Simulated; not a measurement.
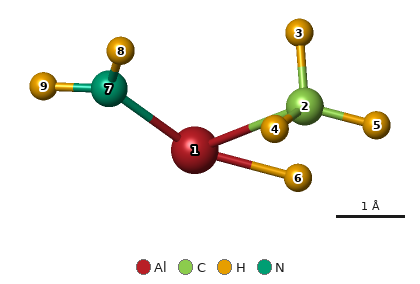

*The starting structure (ball-and-stick view, seen at a tilt; atoms are numbered from 1 in the order of the input). Sticks mark near contacts.*

# CH6AlN: molecular dynamics (part 1 of 5)

System: CH6AlN.
Method: RKS PBE-D4/6-31G*.

It belongs to a series of runs on one base structure; here: dynamics from the highest image of the converged band. Figures and captions count atoms from 1; the log counts them from 0 in places.

Log
```
Engine: dft, aarch64-unknown-linux-gnu
Functional definition: PBE
  parameter kappa = 0.804
  parameter beta = 0.06672455060314922
  exchange = pbe_x(kappa = kappa, mu = beta*pi^2/3)
  correlation = pbe_c(beta = beta)
823 factors; their error is unknown
mean field evaluation 1: about -9193.9051 eV, gradient 8.5e1 eV
mean field evaluation 2: about -9123.5606 eV, gradient 1.6e2 eV
mean field evaluation 4: about -9207.6031 eV, gradient 3.5e1 eV
mean field evaluation 8: about -9211.6932 eV, gradient 1.5e-1 eV
mean field evaluation 16: about -9211.6628 eV, gradient 8.5e-4 eV
mean field -9211.66277171 eV, -338.5223629711 hartree, gradient 3.0e-5 eV, S^2 0.000000; 0 other end points of the search recorded, 0 dependent functions left out
the calculation of the forces begins
reference -9211.66280601 eV, -338.5223642317 hartree; 16, 16 occupied and 45, 45 virtual orbitals, 823 factors
md step     0: t =     0.00 fs  T =   300.0 K  F+E_penalty+E_count = -9211.79315655 eV  E_kin = 0.271446 eV  conserved = -9211.52171055 eV  (28 SCF iters)
these checks for a lower state are left out or cut short: starts, cluster_reference, orbital_swaps, neighbouring_geometries, increment
823 factors; their error is unknown
mean field -9211.64857080 eV, -338.5218410972 hartree, gradient 1.5e-5 eV, S^2 0.000000; 0 other end points of the search recorded, 0 dependent functions left out
the calculation of the forces begins
reference -9211.64860504 eV, -338.5218423554 hartree; 16, 16 occupied and 45, 45 virtual orbitals, 823 factors
md step     1: t =     0.50 fs  T =   284.8 K  F+E_penalty+E_count = -9211.77884736 eV  E_kin = 0.257729 eV  conserved = -9211.52111797 eV  (31 SCF iters, 3 dispersion substeps)
[... from here on the SCF iterations and repeated set-up lines of each step are left out, up to the last step ...]
md step     2: t =     1.00 fs  T =   246.4 K  F+E_penalty+E_count = -9211.74313682 eV  E_kin = 0.222948 eV  conserved = -9211.52018903 eV  (31 SCF iters, 3 dispersion substeps)
md step     3: t =     1.50 fs  T =   199.6 K  F+E_penalty+E_count = -9211.69987042 eV  E_kin = 0.180583 eV  conserved = -9211.51928694 eV  (31 SCF iters, 3 dispersion substeps)
md step     4: t =     2.00 fs  T =   159.5 K  F+E_penalty+E_count = -9211.66297352 eV  E_kin = 0.144336 eV  conserved = -9211.51863732 eV  (31 SCF iters, 3 dispersion substeps)
md step     5: t =     2.50 fs  T =   137.4 K  F+E_penalty+E_count = -9211.64267502 eV  E_kin = 0.124327 eV  conserved = -9211.51834814 eV  (31 SCF iters, 3 dispersion substeps)
md step     6: t =     3.00 fs  T =   138.3 K  F+E_penalty+E_count = -9211.64358187 eV  E_kin = 0.125129 eV  conserved = -9211.51845264 eV  (31 SCF iters, 3 dispersion substeps)
md step     7: t =     3.50 fs  T =   160.4 K  F+E_penalty+E_count = -9211.66404170 eV  E_kin = 0.145108 eV  conserved = -9211.51893405 eV  (31 SCF iters, 3 dispersion substeps)
md step     8: t =     4.00 fs  T =   195.3 K  F+E_penalty+E_count = -9211.69644834 eV  E_kin = 0.176730 eV  conserved = -9211.51971851 eV  (31 SCF iters, 3 dispersion substeps)
md step     9: t =     4.50 fs  T =   229.8 K  F+E_penalty+E_count = -9211.72859082 eV  E_kin = 0.207952 eV  conserved = -9211.52063844 eV  (31 SCF iters, 3 dispersion substeps)
md step    10: t =     5.00 fs  T =   248.8 K  F+E_penalty+E_count = -9211.74654242 eV  E_kin = 0.225150 eV  conserved = -9211.52139243 eV  (31 SCF iters, 3 dispersion substeps)
md step    11: t =     5.50 fs  T =   240.9 K  F+E_penalty+E_count = -9211.73954375 eV  E_kin = 0.217972 eV  conserved = -9211.52157187 eV  (31 SCF iters, 3 dispersion substeps)
md step    12: t =     6.00 fs  T =   204.8 K  F+E_penalty+E_count = -9211.70619895 eV  E_kin = 0.185339 eV  conserved = -9211.52086040 eV  (31 SCF iters, 3 dispersion substeps)
md step    13: t =     6.50 fs  T =   154.0 K  F+E_penalty+E_count = -9211.65874890 eV  E_kin = 0.139341 eV  conserved = -9211.51940773 eV  (31 SCF iters, 3 dispersion substeps)
md step    14: t =     7.00 fs  T =   112.8 K  F+E_penalty+E_count = -9211.62007885 eV  E_kin = 0.102053 eV  conserved = -9211.51802563 eV  (31 SCF iters, 3 dispersion substeps)
md step    15: t =     7.50 fs  T =   103.4 K  F+E_penalty+E_count = -9211.61128679 eV  E_kin = 0.093586 eV  conserved = -9211.51770068 eV  (31 SCF iters, 3 dispersion substeps)
md step    16: t =     8.00 fs  T =   131.1 K  F+E_penalty+E_count = -9211.63729256 eV  E_kin = 0.118618 eV  conserved = -9211.51867409 eV  (31 SCF iters, 3 dispersion substeps)
md step    17: t =     8.50 fs  T =   180.3 K  F+E_penalty+E_count = -9211.68335208 eV  E_kin = 0.163150 eV  conserved = -9211.52020243 eV  (31 SCF iters, 3 dispersion substeps)
md step    18: t =     9.00 fs  T =   226.0 K  F+E_penalty+E_count = -9211.72576752 eV  E_kin = 0.204451 eV  conserved = -9211.52131612 eV  (29 SCF iters, 3 dispersion substeps)
md step    19: t =     9.50 fs  T =   248.4 K  F+E_penalty+E_count = -9211.74636355 eV  E_kin = 0.224795 eV  conserved = -9211.52156875 eV  (30 SCF iters, 3 dispersion substeps)
md step    20: t =    10.00 fs  T =   241.7 K  F+E_penalty+E_count = -9211.73982307 eV  E_kin = 0.218732 eV  conserved = -9211.52109100 eV  (31 SCF iters, 3 dispersion substeps)
md step    21: t =    10.50 fs  T =   212.3 K  F+E_penalty+E_count = -9211.71238408 eV  E_kin = 0.192131 eV  conserved = -9211.52025296 eV  (30 SCF iters, 3 dispersion substeps)
md step    22: t =    11.00 fs  T =   173.6 K  F+E_penalty+E_count = -9211.67645697 eV  E_kin = 0.157065 eV  conserved = -9211.51939164 eV  (31 SCF iters, 3 dispersion substeps)
md step    23: t =    11.50 fs  T =   139.9 K  F+E_penalty+E_count = -9211.64531823 eV  E_kin = 0.126594 eV  conserved = -9211.51872428 eV  (30 SCF iters, 3 dispersion substeps)
md step    24: t =    12.00 fs  T =   122.8 K  F+E_penalty+E_count = -9211.62947021 eV  E_kin = 0.111104 eV  conserved = -9211.51836667 eV  (30 SCF iters, 3 dispersion substeps)
md step    25: t =    12.50 fs  T =   128.4 K  F+E_penalty+E_count = -9211.63459108 eV  E_kin = 0.116218 eV  conserved = -9211.51837262 eV  (31 SCF iters, 3 dispersion substeps)
md step    26: t =    13.00 fs  T =   156.7 K  F+E_penalty+E_count = -9211.66057386 eV  E_kin = 0.141822 eV  conserved = -9211.51875175 eV  (31 SCF iters, 3 dispersion substeps)
md step    27: t =    13.50 fs  T =   201.1 K  F+E_penalty+E_count = -9211.70141586 eV  E_kin = 0.181962 eV  conserved = -9211.51945430 eV  (30 SCF iters, 3 dispersion substeps)
md step    28: t =    14.00 fs  T =   249.6 K  F+E_penalty+E_count = -9211.74619343 eV  E_kin = 0.225867 eV  conserved = -9211.52032594 eV  (30 SCF iters, 3 dispersion substeps)
md step    29: t =    14.50 fs  T =   288.1 K  F+E_penalty+E_count = -9211.78174601 eV  E_kin = 0.260682 eV  conserved = -9211.52106356 eV  (30 SCF iters, 3 dispersion substeps)
md step    30: t =    15.00 fs  T =   305.4 K  F+E_penalty+E_count = -9211.79758639 eV  E_kin = 0.276343 eV  conserved = -9211.52124389 eV  (29 SCF iters, 3 dispersion substeps)
md step    31: t =    15.50 fs  T =   300.4 K  F+E_penalty+E_count = -9211.79232698 eV  E_kin = 0.271797 eV  conserved = -9211.52052949 eV  (30 SCF iters, 3 dispersion substeps)
md step    32: t =    16.00 fs  T =   286.5 K  F+E_penalty+E_count = -9211.77830547 eV  E_kin = 0.259265 eV  conserved = -9211.51904061 eV  (30 SCF iters, 3 dispersion substeps)
md step    33: t =    16.50 fs  T =   289.1 K  F+E_penalty+E_count = -9211.77909055 eV  E_kin = 0.261550 eV  conserved = -9211.51754050 eV  (30 SCF iters, 3 dispersion substeps)
md step    34: t =    17.00 fs  T =   332.5 K  F+E_penalty+E_count = -9211.81781343 eV  E_kin = 0.300851 eV  conserved = -9211.51696265 eV  (30 SCF iters, 3 dispersion substeps)
md step    35: t =    17.50 fs  T =   426.6 K  F+E_penalty+E_count = -9211.90352546 eV  E_kin = 0.385961 eV  conserved = -9211.51756459 eV  (30 SCF iters, 3 dispersion substeps)
md step    36: t =    18.00 fs  T =   562.2 K  F+E_penalty+E_count = -9212.02743950 eV  E_kin = 0.508705 eV  conserved = -9211.51873475 eV  (29 SCF iters, 3 dispersion substeps)
md step    37: t =    18.50 fs  T =   720.6 K  F+E_penalty+E_count = -9212.17175010 eV  E_kin = 0.652050 eV  conserved = -9211.51970025 eV  (30 SCF iters, 3 dispersion substeps)
md step    38: t =    19.00 fs  T =   885.3 K  F+E_penalty+E_count = -9212.32130458 eV  E_kin = 0.801076 eV  conserved = -9211.52022889 eV  (29 SCF iters, 3 dispersion substeps)
md step    39: t =    19.50 fs  T =  1046.8 K  F+E_penalty+E_count = -9212.46788597 eV  E_kin = 0.947144 eV  conserved = -9211.52074201 eV  (29 SCF iters, 3 dispersion substeps)
md step    40: t =    20.00 fs  T =  1196.9 K  F+E_penalty+E_count = -9212.60497395 eV  E_kin = 1.082950 eV  conserved = -9211.52202362 eV  (30 SCF iters, 3 dispersion substeps)
md step    41: t =    20.50 fs  T =  1317.9 K  F+E_penalty+E_count = -9212.71717694 eV  E_kin = 1.192438 eV  conserved = -9211.52473851 eV  (29 SCF iters, 3 dispersion substeps)
md step    42: t =    21.00 fs  T =  1374.0 K  F+E_penalty+E_count = -9212.77188476 eV  E_kin = 1.243243 eV  conserved = -9211.52864178 eV  (29 SCF iters, 3 dispersion substeps)
md step    43: t =    21.50 fs  T =  1319.5 K  F+E_penalty+E_count = -9212.72531971 eV  E_kin = 1.193944 eV  conserved = -9211.53137562 eV  (28 SCF iters, 3 dispersion substeps)
md step    44: t =    22.00 fs  T =  1139.1 K  F+E_penalty+E_count = -9212.55897378 eV  E_kin = 1.030665 eV  conserved = -9211.52830838 eV  (28 SCF iters, 3 dispersion substeps)
md step    45: t =    22.50 fs  T =   911.2 K  F+E_penalty+E_count = -9212.34210521 eV  E_kin = 0.824517 eV  conserved = -9211.51758825 eV  (28 SCF iters, 3 dispersion substeps)
md step    46: t =    23.00 fs  T =   811.6 K  F+E_penalty+E_count = -9212.24299652 eV  E_kin = 0.734391 eV  conserved = -9211.50860562 eV  (28 SCF iters, 3 dispersion substeps)
md step    47: t =    23.50 fs  T =   969.1 K  F+E_penalty+E_count = -9212.39022609 eV  E_kin = 0.876831 eV  conserved = -9211.51339485 eV  (28 SCF iters, 3 dispersion substeps)
md step    48: t =    24.00 fs  T =  1313.8 K  F+E_penalty+E_count = -9212.71504641 eV  E_kin = 1.188797 eV  conserved = -9211.52624923 eV  (27 SCF iters, 3 dispersion substeps)
md step    49: t =    24.50 fs  T =  1648.4 K  F+E_penalty+E_count = -9213.02519724 eV  E_kin = 1.491461 eV  conserved = -9211.53373616 eV  (27 SCF iters, 3 dispersion substeps)
md step    50: t =    25.00 fs  T =  1832.2 K  F+E_penalty+E_count = -9213.19088777 eV  E_kin = 1.657855 eV  conserved = -9211.53303235 eV  (28 SCF iters, 3 dispersion substeps)
md step    51: t =    25.50 fs  T =  1848.4 K  F+E_penalty+E_count = -9213.20079494 eV  E_kin = 1.672431 eV  conserved = -9211.52836370 eV  (28 SCF iters, 3 dispersion substeps)
md step    52: t =    26.00 fs  T =  1754.0 K  F+E_penalty+E_count = -9213.11056021 eV  E_kin = 1.587075 eV  conserved = -9211.52348485 eV  (28 SCF iters, 3 dispersion substeps)
md step    53: t =    26.50 fs  T =  1620.5 K  F+E_penalty+E_count = -9212.98645401 eV  E_kin = 1.466255 eV  conserved = -9211.52019932 eV  (29 SCF iters, 3 dispersion substeps)
md step    54: t =    27.00 fs  T =  1498.8 K  F+E_penalty+E_count = -9212.87509718 eV  E_kin = 1.356179 eV  conserved = -9211.51891846 eV  (29 SCF iters, 3 dispersion substeps)
md step    55: t =    27.50 fs  T =  1410.1 K  F+E_penalty+E_count = -9212.79495562 eV  E_kin = 1.275860 eV  conserved = -9211.51909576 eV  (30 SCF iters, 3 dispersion substeps)
md step    56: t =    28.00 fs  T =  1352.0 K  F+E_penalty+E_count = -9212.74307731 eV  E_kin = 1.223304 eV  conserved = -9211.51977324 eV  (30 SCF iters, 3 dispersion substeps)
md step    57: t =    28.50 fs  T =  1313.6 K  F+E_penalty+E_count = -9212.70873127 eV  E_kin = 1.188538 eV  conserved = -9211.52019316 eV  (29 SCF iters, 3 dispersion substeps)
md step    58: t =    29.00 fs  T =  1287.2 K  F+E_penalty+E_count = -9212.68476796 eV  E_kin = 1.164694 eV  conserved = -9211.52007354 eV  (30 SCF iters, 3 dispersion substeps)
md step    59: t =    29.50 fs  T =  1273.9 K  F+E_penalty+E_count = -9212.67220423 eV  E_kin = 1.152693 eV  conserved = -9211.51951117 eV  (29 SCF iters, 3 dispersion substeps)
md step    60: t =    30.00 fs  T =  1282.4 K  F+E_penalty+E_count = -9212.67908987 eV  E_kin = 1.160325 eV  conserved = -9211.51876529 eV  (31 SCF iters, 3 dispersion substeps)
md step    61: t =    30.50 fs  T =  1324.7 K  F+E_penalty+E_count = -9212.71673356 eV  E_kin = 1.198629 eV  conserved = -9211.51810454 eV  (29 SCF iters, 3 dispersion substeps)
md step    62: t =    31.00 fs  T =  1412.1 K  F+E_penalty+E_count = -9212.79549911 eV  E_kin = 1.277740 eV  conserved = -9211.51775893 eV  (29 SCF iters, 3 dispersion substeps)
md step    63: t =    31.50 fs  T =  1550.6 K  F+E_penalty+E_count = -9212.92095228 eV  E_kin = 1.403015 eV  conserved = -9211.51793757 eV  (30 SCF iters, 3 dispersion substeps)
md step    64: t =    32.00 fs  T =  1736.8 K  F+E_penalty+E_count = -9213.09040488 eV  E_kin = 1.571533 eV  conserved = -9211.51887233 eV  (29 SCF iters, 3 dispersion substeps)
md step    65: t =    32.50 fs  T =  1954.9 K  F+E_penalty+E_count = -9213.28966907 eV  E_kin = 1.768814 eV  conserved = -9211.52085526 eV  (29 SCF iters, 3 dispersion substeps)
md step    66: t =    33.00 fs  T =  2172.1 K  F+E_penalty+E_count = -9213.48953946 eV  E_kin = 1.965341 eV  conserved = -9211.52419864 eV  (29 SCF iters, 3 dispersion substeps)
md step    67: t =    33.50 fs  T =  2336.0 K  F+E_penalty+E_count = -9213.64259851 eV  E_kin = 2.113677 eV  conserved = -9211.52892164 eV  (29 SCF iters, 3 dispersion substeps)
md step    68: t =    34.00 fs  T =  2378.1 K  F+E_penalty+E_count = -9213.68559425 eV  E_kin = 2.151737 eV  conserved = -9211.53385680 eV  (28 SCF iters, 3 dispersion substeps)
md step    69: t =    34.50 fs  T =  2238.6 K  F+E_penalty+E_count = -9213.56085456 eV  E_kin = 2.025539 eV  conserved = -9211.53531595 eV  (28 SCF iters, 3 dispersion substeps)
md step    70: t =    35.00 fs  T =  1927.8 K  F+E_penalty+E_count = -9213.27233078 eV  E_kin = 1.744278 eV  conserved = -9211.52805314 eV  (28 SCF iters, 3 dispersion substeps)
md step    71: t =    35.50 fs  T =  1589.6 K  F+E_penalty+E_count = -9212.95187204 eV  E_kin = 1.438337 eV  conserved = -9211.51353475 eV  (28 SCF iters, 3 dispersion substeps)
md step    72: t =    36.00 fs  T =  1450.9 K  F+E_penalty+E_count = -9212.81917567 eV  E_kin = 1.312771 eV  conserved = -9211.50640455 eV  (28 SCF iters, 3 dispersion substeps)
md step    73: t =    36.50 fs  T =  1614.7 K  F+E_penalty+E_count = -9212.97654755 eV  E_kin = 1.461008 eV  conserved = -9211.51553955 eV  (28 SCF iters, 3 dispersion substeps)
md step    74: t =    37.00 fs  T =  1950.7 K  F+E_penalty+E_count = -9213.29376996 eV  E_kin = 1.765067 eV  conserved = -9211.52870313 eV  (28 SCF iters, 3 dispersion substeps)
md step    75: t =    37.50 fs  T =  2246.8 K  F+E_penalty+E_count = -9213.56709485 eV  E_kin = 2.032945 eV  conserved = -9211.53415008 eV  (28 SCF iters, 3 dispersion substeps)
md step    76: t =    38.00 fs  T =  2385.1 K  F+E_penalty+E_count = -9213.69074617 eV  E_kin = 2.158094 eV  conserved = -9211.53265182 eV  (28 SCF iters, 3 dispersion substeps)
md step    77: t =    38.50 fs  T =  2360.2 K  F+E_penalty+E_count = -9213.66431340 eV  E_kin = 2.135598 eV  conserved = -9211.52871554 eV  (28 SCF iters, 3 dispersion substeps)
md step    78: t =    39.00 fs  T =  2219.6 K  F+E_penalty+E_count = -9213.53320817 eV  E_kin = 2.008328 eV  conserved = -9211.52488048 eV  (28 SCF iters, 3 dispersion substeps)
md step    79: t =    39.50 fs  T =  2019.2 K  F+E_penalty+E_count = -9213.34884271 eV  E_kin = 1.826975 eV  conserved = -9211.52186781 eV  (28 SCF iters, 3 dispersion substeps)
md step    80: t =    40.00 fs  T =  1807.0 K  F+E_penalty+E_count = -9213.15469189 eV  E_kin = 1.634967 eV  conserved = -9211.51972451 eV  (28 SCF iters, 3 dispersion substeps)
md step    81: t =    40.50 fs  T =  1618.9 K  F+E_penalty+E_count = -9212.98311897 eV  E_kin = 1.464780 eV  conserved = -9211.51833916 eV  (29 SCF iters, 3 dispersion substeps)
md step    82: t =    41.00 fs  T =  1477.8 K  F+E_penalty+E_count = -9212.85464489 eV  E_kin = 1.337129 eV  conserved = -9211.51751563 eV  (29 SCF iters, 3 dispersion substeps)
md step    83: t =    41.50 fs  T =  1396.8 K  F+E_penalty+E_count = -9212.78093639 eV  E_kin = 1.263820 eV  conserved = -9211.51711655 eV  (29 SCF iters, 3 dispersion substeps)
md step    84: t =    42.00 fs  T =  1382.4 K  F+E_penalty+E_count = -9212.76796103 eV  E_kin = 1.250858 eV  conserved = -9211.51710298 eV  (29 SCF iters, 3 dispersion substeps)
md step    85: t =    42.50 fs  T =  1435.2 K  F+E_penalty+E_count = -9212.81601904 eV  E_kin = 1.298555 eV  conserved = -9211.51746441 eV  (29 SCF iters, 3 dispersion substeps)
md step    86: t =    43.00 fs  T =  1548.6 K  F+E_penalty+E_count = -9212.91936144 eV  E_kin = 1.401180 eV  conserved = -9211.51818113 eV  (29 SCF iters, 3 dispersion substeps)
md step    87: t =    43.50 fs  T =  1710.3 K  F+E_penalty+E_count = -9213.06675610 eV  E_kin = 1.547554 eV  conserved = -9211.51920175 eV  (30 SCF iters, 3 dispersion substeps)
md step    88: t =    44.00 fs  T =  1903.7 K  F+E_penalty+E_count = -9213.24293949 eV  E_kin = 1.722496 eV  conserved = -9211.52044313 eV  (29 SCF iters, 3 dispersion substeps)
md step    89: t =    44.50 fs  T =  2109.1 K  F+E_penalty+E_count = -9213.43015942 eV  E_kin = 1.908324 eV  conserved = -9211.52183526 eV  (29 SCF iters, 3 dispersion substeps)
md step    90: t =    45.00 fs  T =  2304.4 K  F+E_penalty+E_count = -9213.60850220 eV  E_kin = 2.085084 eV  conserved = -9211.52341868 eV  (29 SCF iters, 3 dispersion substeps)
md step    91: t =    45.50 fs  T =  2464.5 K  F+E_penalty+E_count = -9213.75535043 eV  E_kin = 2.229927 eV  conserved = -9211.52542351 eV  (29 SCF iters, 3 dispersion substeps)
md step    92: t =    46.00 fs  T =  2558.9 K  F+E_penalty+E_count = -9213.84352402 eV  E_kin = 2.315349 eV  conserved = -9211.52817501 eV  (29 SCF iters, 3 dispersion substeps)
md step    93: t =    46.50 fs  T =  2550.1 K  F+E_penalty+E_count = -9213.83848755 eV  E_kin = 2.307360 eV  conserved = -9211.53112792 eV  (29 SCF iters, 3 dispersion substeps)
md step    94: t =    47.00 fs  T =  2406.8 K  F+E_penalty+E_count = -9213.70914898 eV  E_kin = 2.177763 eV  conserved = -9211.53138558 eV  (28 SCF iters, 3 dispersion substeps)
md step    95: t =    47.50 fs  T =  2149.9 K  F+E_penalty+E_count = -9213.47018172 eV  E_kin = 1.945232 eV  conserved = -9211.52494974 eV  (28 SCF iters, 3 dispersion substeps)
md step    96: t =    48.00 fs  T =  1896.7 K  F+E_penalty+E_count = -9213.23037532 eV  E_kin = 1.716216 eV  conserved = -9211.51415941 eV  (28 SCF iters, 3 dispersion substeps)
md step    97: t =    48.50 fs  T =  1809.1 K  F+E_penalty+E_count = -9213.14754006 eV  E_kin = 1.636893 eV  conserved = -9211.51064687 eV  (28 SCF iters, 3 dispersion substeps)
md step    98: t =    49.00 fs  T =  1936.1 K  F+E_penalty+E_count = -9213.27069184 eV  E_kin = 1.751835 eV  conserved = -9211.51885719 eV  (28 SCF iters, 3 dispersion substeps)
md step    99: t =    49.50 fs  T =  2159.8 K  F+E_penalty+E_count = -9213.48252209 eV  E_kin = 1.954268 eV  conserved = -9211.52825442 eV  (28 SCF iters, 3 dispersion substeps)
md step   100: t =    50.00 fs  T =  2327.3 K  F+E_penalty+E_count = -9213.63665056 eV  E_kin = 2.105765 eV  conserved = -9211.53088606 eV  (27 SCF iters, 3 dispersion substeps)
md step   101: t =    50.50 fs  T =  2373.0 K  F+E_penalty+E_count = -9213.67547254 eV  E_kin = 2.147110 eV  conserved = -9211.52836291 eV  (28 SCF iters, 3 dispersion substeps)
md step   102: t =    51.00 fs  T =  2316.4 K  F+E_penalty+E_count = -9213.62050816 eV  E_kin = 2.095882 eV  conserved = -9211.52462663 eV  (28 SCF iters, 3 dispersion substeps)
md step   103: t =    51.50 fs  T =  2207.2 K  F+E_penalty+E_count = -9213.51882357 eV  E_kin = 1.997100 eV  conserved = -9211.52172364 eV  (28 SCF iters, 3 dispersion substeps)
md step   104: t =    52.00 fs  T =  2089.3 K  F+E_penalty+E_count = -9213.41048975 eV  E_kin = 1.890454 eV  conserved = -9211.52003571 eV  (29 SCF iters, 3 dispersion substeps)
md step   105: t =    52.50 fs  T =  1990.1 K  F+E_penalty+E_count = -9213.31999360 eV  E_kin = 1.800663 eV  conserved = -9211.51933080 eV  (29 SCF iters, 3 dispersion substeps)
md step   106: t =    53.00 fs  T =  1921.4 K  F+E_penalty+E_count = -9213.25780738 eV  E_kin = 1.738525 eV  conserved = -9211.51928268 eV  (28 SCF iters, 3 dispersion substeps)
md step   107: t =    53.50 fs  T =  1884.1 K  F+E_penalty+E_count = -9213.22430898 eV  E_kin = 1.704733 eV  conserved = -9211.51957582 eV  (28 SCF iters, 3 dispersion substeps)
md step   108: t =    54.00 fs  T =  1873.2 K  F+E_penalty+E_count = -9213.21482318 eV  E_kin = 1.694913 eV  conserved = -9211.51990969 eV  (28 SCF iters, 3 dispersion substeps)
md step   109: t =    54.50 fs  T =  1884.0 K  F+E_penalty+E_count = -9213.22466988 eV  E_kin = 1.704686 eV  conserved = -9211.51998338 eV  (28 SCF iters, 3 dispersion substeps)
md step   110: t =    55.00 fs  T =  1916.4 K  F+E_penalty+E_count = -9213.25356743 eV  E_kin = 1.733992 eV  conserved = -9211.51957538 eV  (28 SCF iters, 3 dispersion substeps)
md step   111: t =    55.50 fs  T =  1978.1 K  F+E_penalty+E_count = -9213.30860597 eV  E_kin = 1.789829 eV  conserved = -9211.51877693 eV  (28 SCF iters, 3 dispersion substeps)
```

Timing: the PBE-D4/6-31G* dynamics run behind this (9 atoms in its input) took 5.7 min (wall time) on one thread of Arm Neoverse V1, with a peak memory of 0.11 GiB. Launch command: `dft run input.yaml --threads 1 --pin off --max-ram 2048MiB --backend cpu --events-out ev --progress --plain --runs-dir out`. The host was shared with other jobs. The program was a development build.
